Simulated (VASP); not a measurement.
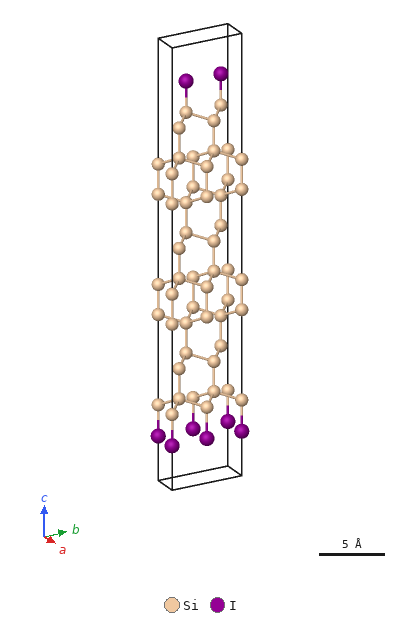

**Figure 1.** The input geometry (ball-and-stick view of the 1 × 2 repeat of the cell, with the vacuum cut short, seen slightly off an axis). Near neighbours in the crystal (not all of them lie inside the picture): Si has 1 I at 2.46 Å and 3 Si at 2.37 Å; Si has 4 Si at 2.37 Å; I has 1 Si at 2.46 Å.

**Si₈I: geometry relaxation (part 1 of 5)**

- system: Si₈I (slab, 18 atoms in the cell)
- method: Kohn-Sham DFT of a periodic cell, PBE, VASP PAW PBE potentials, recommended, no spin polarisation (VASP 6.6.1)

## INCAR
```
ALGO = Normal ; DIPOL = 0.5 0.5 0.500
EDIFF = 1E-6 ; EDIFFG = -0.01
ENCUT = 520 ; GGA = PE
IBRION = 2 ; IDIPOL = 3
ISIF = 2 ; ISMEAR = 0
KPAR = 4 ; LASPH = True
LCHARG = False ; LDIPOL = True
LREAL = False ; LWAVE = False
NELM = 120 ; NSW = 90
PREC = Accurate ; SIGMA = 0.03
```

## KPOINTS
```
k-points
0
Gamma
  8 8 1
```

## POSCAR
```
Si8I
1.0
    3.8668983000      0.0000000000      0.0000000000
   -1.9334491000      3.3488322000      0.0000000000
    0.0000000000      0.0000000000     41.8104973200
Si I
16 2
Direct
    0.0000000000      0.0000000000      0.2262589700
    0.6666670000      0.3333330000      0.2451377400
    0.6666670000      0.3333330000      0.3017740700
    0.3333330000      0.6666670000      0.3206528400
    0.3333330000      0.6666670000      0.3772891700
    0.0000000000      0.0000000000      0.3961679400
    0.0000000000      0.0000000000      0.4528018600
    0.6666670000      0.3333330000      0.4716806400
    0.6666670000      0.3333330000      0.5283169600
    0.3333330000      0.6666670000      0.5471957300
    0.3333330000      0.6666670000      0.6038320600
    0.0000000000      0.0000000000      0.6227108300
    0.0000000000      0.0000000000      0.6793471600
    0.6666670000      0.3333330000      0.6982259300
    0.6666670000      0.3333330000      0.7548622600
    0.3333330000      0.6666670000      0.7737410300
    0.3333330000      0.6666670000      0.8325779300
    0.0000000000      0.0000000000      0.1674220700
```

Launch command:
```bash
cat potpaw_PBE.64/Si/POTCAR potpaw_PBE.64/I/POTCAR > POTCAR
mpirun -np 4 vasp_std > vasp.out
```

## OSZICAR
```
N       E                     dE             d eps       ncg     rms          rms(c)
DAV:   1     0.343167841553E+03    0.34317E+03   -0.28603E+04   988   0.126E+03
DAV:   2    -0.565868063124E+02   -0.39975E+03   -0.38481E+03  1289   0.201E+02
DAV:   3    -0.900682645615E+02   -0.33481E+02   -0.32580E+02  1278   0.559E+01
DAV:   4    -0.915935270224E+02   -0.15253E+01   -0.15095E+01  1432   0.132E+01
DAV:   5    -0.916421182392E+02   -0.48591E-01   -0.48423E-01  1448   0.241E+00    0.155E+01
DAV:   6    -0.905794432157E+02    0.10627E+01   -0.79050E-01  1312   0.410E+00    0.903E+00
DAV:   7    -0.901394639724E+02    0.43998E+00   -0.15740E+00  1176   0.428E+00    0.176E+00
DAV:   8    -0.901559118632E+02   -0.16448E-01   -0.14860E-01  1208   0.146E+00    0.726E-01
DAV:   9    -0.901556752093E+02    0.23665E-03   -0.15835E-02  1384   0.515E-01    0.568E-01
DAV:  10    -0.901556366660E+02    0.38543E-04   -0.70527E-03  1136   0.298E-01    0.316E-01
DAV:  11    -0.901560489472E+02   -0.41228E-03   -0.29752E-03  1192   0.261E-01    0.104E-01
DAV:  12    -0.901561106618E+02   -0.61715E-04   -0.71560E-04  1208   0.961E-02    0.121E-01
DAV:  13    -0.901561264076E+02   -0.15746E-04   -0.62373E-05  1448   0.292E-02    0.176E-01
DAV:  14    -0.901561167568E+02    0.96508E-05   -0.44806E-04  1184   0.954E-02    0.336E-02
DAV:  15    -0.901561559239E+02   -0.39167E-04   -0.15738E-04  1184   0.404E-02    0.464E-02
DAV:  16    -0.901561562078E+02   -0.28384E-06   -0.45600E-06  1176   0.751E-03
   1 F= -.90156156E+02 E0= -.90156156E+02  d E =-.901562E+02
       N       E                     dE             d eps       ncg     rms          rms(c)
DAV:   1    -0.901584746155E+02   -0.23187E-02   -0.52218E-02  1024   0.820E-01    0.322E-01
DAV:   2    -0.901584421540E+02    0.32461E-04   -0.40432E-03  1216   0.246E-01    0.117E-01
DAV:   3    -0.901584932286E+02   -0.51075E-04   -0.77336E-04  1280   0.891E-02    0.473E-02
DAV:   4    -0.901585132572E+02   -0.20029E-04   -0.48227E-05  1384   0.260E-02    0.326E-02
DAV:   5    -0.901585658222E+02   -0.52565E-04   -0.13143E-05  1160   0.156E-02    0.943E-03
DAV:   6    -0.901586255707E+02   -0.59748E-04   -0.94611E-06  1200   0.125E-02    0.697E-03
DAV:   7    -0.901586655227E+02   -0.39952E-04   -0.31163E-06  1008   0.629E-03    0.376E-03
DAV:   8    -0.901587046868E+02   -0.39164E-04   -0.11605E-06   836   0.409E-03    0.360E-03
DAV:   9    -0.901587422621E+02   -0.37575E-04   -0.15819E-06   908   0.424E-03    0.347E-03
DAV:  10    -0.901587848168E+02   -0.42555E-04   -0.18267E-06   926   0.421E-03    0.180E-03
DAV:  11    -0.901587925024E+02   -0.76856E-05   -0.28698E-07   722   0.174E-03    0.158E-03
DAV:  12    -0.901587969221E+02   -0.44197E-05   -0.85485E-08   663   0.109E-03    0.848E-04
DAV:  13    -0.901587986429E+02   -0.17208E-05   -0.49900E-08   605   0.716E-04    0.283E-04
DAV:  14    -0.901587992175E+02   -0.57460E-06   -0.13374E-08   596   0.412E-04
   2 F= -.90158799E+02 E0= -.90158799E+02  d E =-.264301E-02
       N       E                     dE             d eps       ncg     rms          rms(c)
DAV:   1    -0.901588081772E+02   -0.95343E-05   -0.87419E-05  1024   0.336E-02    0.123E-02
DAV:   2    -0.901588083989E+02   -0.22178E-06   -0.65681E-06  1184   0.985E-03
   3 F= -.90158808E+02 E0= -.90158808E+02  d E =-.265219E-02
       N       E                     dE             d eps       ncg     rms          rms(c)
DAV:   1    -0.901591385132E+02   -0.33034E-03   -0.13207E-02   988   0.337E-01    0.849E-02
DAV:   2    -0.901592050662E+02   -0.66553E-04   -0.81131E-04  1200   0.952E-02    0.308E-02
DAV:   3    -0.901592052416E+02   -0.17539E-06   -0.53816E-05  1184   0.287E-02    0.178E-02
DAV:   4    -0.901592048491E+02    0.39249E-06   -0.70765E-06  1248   0.970E-03
   4 F= -.90159205E+02 E0= -.90159205E+02  d E =-.396450E-03
       N       E                     dE             d eps       ncg     rms          rms(c)
DAV:   1    -0.901592706823E+02   -0.65441E-04   -0.18322E-02   986   0.398E-01    0.100E-01
DAV:   2    -0.901593618736E+02   -0.91191E-04   -0.11224E-03  1216   0.112E-01    0.381E-02
DAV:   3    -0.901593616347E+02    0.23892E-06   -0.76025E-05  1184   0.340E-02    0.216E-02
DAV:   4    -0.901593610091E+02    0.62562E-06   -0.10479E-05  1280   0.115E-02    0.834E-03
DAV:   5    -0.901593609912E+02    0.17902E-07   -0.19003E-06   772   0.550E-03
   5 F= -.90159361E+02 E0= -.90159361E+02  d E =-.552592E-03
       N       E                     dE             d eps       ncg     rms          rms(c)
DAV:   1    -0.901594447281E+02   -0.83719E-04   -0.31340E-03  1018   0.181E-01    0.303E-02
DAV:   2    -0.901594617022E+02   -0.16974E-04   -0.19869E-04  1232   0.515E-02    0.108E-02
DAV:   3    -0.901594606574E+02    0.10448E-05   -0.80496E-06  1285   0.122E-02    0.856E-03
DAV:   4    -0.901594608803E+02   -0.22289E-06   -0.27014E-06   906   0.540E-03
   6 F= -.90159461E+02 E0= -.90159461E+02  d E =-.998891E-04
       N       E                     dE             d eps       ncg     rms          rms(c)
DAV:   1    -0.901594757229E+02   -0.15066E-04   -0.22370E-03  1012   0.153E-01    0.264E-02
DAV:   2    -0.901594881682E+02   -0.12445E-04   -0.14385E-04  1240   0.436E-02    0.937E-03
DAV:   3    -0.901594874357E+02    0.73251E-06   -0.59594E-06  1222   0.104E-02
   7 F= -.90159487E+02 E0= -.90159487E+02  d E =-.126444E-03
       N       E                     dE             d eps       ncg     rms          rms(c)
DAV:   1    -0.901595297900E+02   -0.41622E-04   -0.18656E-03   984   0.149E-01    0.254E-02
DAV:   2    -0.901595384155E+02   -0.86255E-05   -0.12295E-04  1296   0.408E-02    0.103E-02
DAV:   3    -0.901595375548E+02    0.86065E-06   -0.66163E-06  1247   0.111E-02
   8 F= -.90159538E+02 E0= -.90159538E+02  d E =-.501191E-04
```

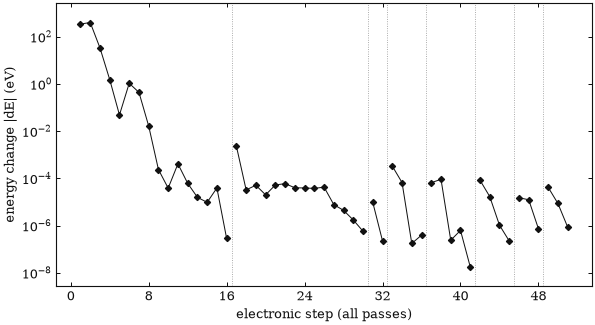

**Figure 2.** Convergence of the self-consistent field: energy change |dE| against the electronic step. Each stretch between dotted lines is the SCF of one geometry step of a relaxation. The 8 ionic steps take 2 to 16 electronic steps each. The density is held fixed in the first few steps, and dE rises again when its update begins.

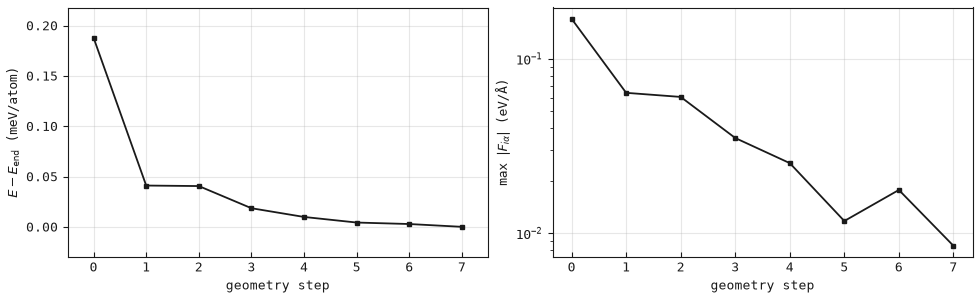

**Figure 3.** Progress of the relaxation, step by step (steps are counted from 0). The largest moves, 0.012 Å, are those of Si1 and Si16. Largest moves by element: Si 0.012 Å, I 0.007 Å. The cell stays as it was. Among the contacts that change: Si15–Si16 2.368 → 2.361 Å, Si16–I17 2.460 → 2.465 Å. After 7 geometry steps the energy has fallen by 0.2 meV per atom. The largest force component goes from 0.17 to 0.0085 eV/Å. (Atoms are counted from 1 in the order of the input.)

## Parts of OUTCAR
```
EDIFF = 1E-6
   EDIFFG = -0.01
   ENCUT = 520
   GGA = PE
   IBRION = 2
   ISIF = 2
   ISMEAR = 0
   LASPH = True
   LREAL = False
   NELM = 120
   NSW = 90
   PREC = Accurate

 ion  position               nearest neighbor table
   1  0.000  0.000  0.226-   2 2.37   2 2.37   2 2.37  18 2.46
   2  0.667  0.333  0.245-   1 2.37   1 2.37   1 2.37   3 2.37
   3  0.667  0.333  0.302-   4 2.37   4 2.37   4 2.37   2 2.37
   4  0.333  0.667  0.321-   3 2.37   3 2.37   3 2.37   5 2.37
   5  0.333  0.667  0.377-   6 2.37   6 2.37   6 2.37   4 2.37
   6  0.000  0.000  0.396-   7 2.37   5 2.37   5 2.37   5 2.37
   7  0.000  0.000  0.453-   6 2.37   8 2.37   8 2.37   8 2.37
   8  0.667  0.333  0.472-   7 2.37   7 2.37   7 2.37   9 2.37
   9  0.667  0.333  0.528-  10 2.37  10 2.37  10 2.37   8 2.37
  10  0.333  0.667  0.547-   9 2.37   9 2.37   9 2.37  11 2.37
  11  0.333  0.667  0.604-  12 2.37  12 2.37  12 2.37  10 2.37
  12  0.000  0.000  0.623-  11 2.37  11 2.37  11 2.37  13 2.37
  13  0.000  0.000  0.679-  14 2.37  14 2.37  14 2.37  12 2.37
  14  0.667  0.333  0.698-  13 2.37  13 2.37  13 2.37  15 2.37
  15  0.667  0.333  0.755-  16 2.37  16 2.37  16 2.37  14 2.37
  16  0.333  0.667  0.774-  15 2.37  15 2.37  15 2.37  17 2.46
  17  0.333  0.667  0.833-  16 2.46
  18  0.000  0.000  0.167-   1 2.46

  LATTYP: Found a hexagonal cell.
 ALAT       =     3.8668983000
 C/A-ratio  =    10.8124119323

  Lattice vectors:

 A1 = (   3.8668983000,   0.0000000000,   0.0000000000)
 A2 = (  -1.9334491000,   3.3488322000,   0.0000000000)
 A3 = (   0.0000000000,   0.0000000000,  41.8104973200)

Analysis of symmetry for initial positions (statically):
=====================================================================
 Subroutine PRICEL returns:
 Original cell was already a primitive cell.

 Routine SETGRP: Setting up the symmetry group for a
 hexagonal supercell.

 Subroutine GETGRP returns: Found 12 space group operations
 (whereof  6 operations were pure point group operations)
 out of a pool of 24 trial point group operations.

The static configuration has the point symmetry C_3v.
 The point group associated with its full space group is D_3d.

Analysis of symmetry for dynamics (positions and initial velocities):
=====================================================================
 Subroutine PRICEL returns:
 Original cell was already a primitive cell.

 Routine SETGRP: Setting up the symmetry group for a
 hexagonal supercell.

 Subroutine GETGRP returns: Found 12 space group operations
 (whereof  6 operations were pure point group operations)
 out of a pool of 24 trial point group operations.

The dynamic configuration has the point symmetry C_3v.
 The point group associated with its full space group is D_3d.

 Subroutine INISYM returns: Found 12 space group operations
 (whereof  6 operations are pure point group operations),
 and found     1 'primitive' translations

----------------------------------------------------------------------------------------

                                     Primitive cell

  volume of cell :     541.4289

  direct lattice vectors                    reciprocal lattice vectors
     3.866898300  0.000000000  0.000000000     0.258605198  0.149305775  0.000000000
    -1.933449100  3.348832200  0.000000000     0.000000000  0.298611558  0.000000000
     0.000000000  0.000000000 41.810497320     0.000000000  0.000000000  0.023917439

  length of vectors
     3.866898300  3.866898308 41.810497320     0.298611558  0.298611558  0.023917439

  position of ions in fractional coordinates (direct lattice)
     0.000000000  0.000000000  0.226258970
     0.666667000  0.333333000  0.245137740
     0.666667000  0.333333000  0.301774070
     0.333333000  0.666667000  0.320652840
     0.333333000  0.666667000  0.377289170
     0.000000000  0.000000000  0.396167940
     0.000000000  0.000000000  0.452801860
     0.666667000  0.333333000  0.471680640
     0.666667000  0.333333000  0.528316960
     0.333333000  0.666667000  0.547195730
     0.333333000  0.666667000  0.603832060
     0.000000000  0.000000000  0.622710830
     0.000000000  0.000000000  0.679347160
     0.666667000  0.333333000  0.698225930
     0.666667000  0.333333000  0.754862260
     0.333333000  0.666667000  0.773741030
     0.333333000  0.666667000  0.832577930
     0.000000000  0.000000000  0.167422070

  ion indices of the primitive-cell ions
   primitive index   ion index
                 1           1
                 2           2
                 3           3
                 4           4
                 5           5
                 6           6
                 7           7
                 8           8
                 9           9
                10          10
                11          11
                12          12
                13          13
                14          14
                15          15
                16          16
                17          17
                18          18

----------------------------------------------------------------------------------------

 KPOINTS: k-points

Automatic generation of k-mesh.
 Grid dimensions read from file:
 generate k-points for:    8    8    1

 Generating k-lattice:

  Cartesian coordinates                     Fractional coordinates (reciprocal lattice)
     0.032325650  0.018663222  0.000000000     0.125000000 -0.000000000  0.000000000
     0.000000000  0.037326445  0.000000000     0.000000000  0.125000000  0.000000000
     0.000000000  0.000000000  0.023917439     0.000000000  0.000000000  1.000000000

  Length of vectors
     0.037326445  0.037326445  0.023917439

  Shift w.r.t. Gamma in fractional coordinates (k-lattice)
     0.000000000  0.000000000  0.000000000

 Subroutine IBZKPT returns following result:
 ===========================================

 Found     10 irreducible k-points:

 Following reciprocal coordinates:
            Coordinates               Weight
  0.000000  0.000000  0.000000      1.000000
  0.125000 -0.000000  0.000000      6.000000
  0.250000 -0.000000  0.000000      6.000000
  0.375000  0.000000  0.000000      6.000000
  0.500000 -0.000000  0.000000      3.000000
  0.125000  0.125000  0.000000      6.000000
  0.250000  0.125000  0.000000     12.000000
  0.375000  0.125000  0.000000     12.000000
  0.250000  0.250000  0.000000      6.000000
  0.375000  0.250000  0.000000      6.000000
```

Time and hardware: the PBE relaxation behind this (18 atoms in its input) needed 3.5 min of wall time on 4 MPI ranks of AMD EPYC 9R45 (Zen 5). The host was shared with other jobs, which can slow a run.
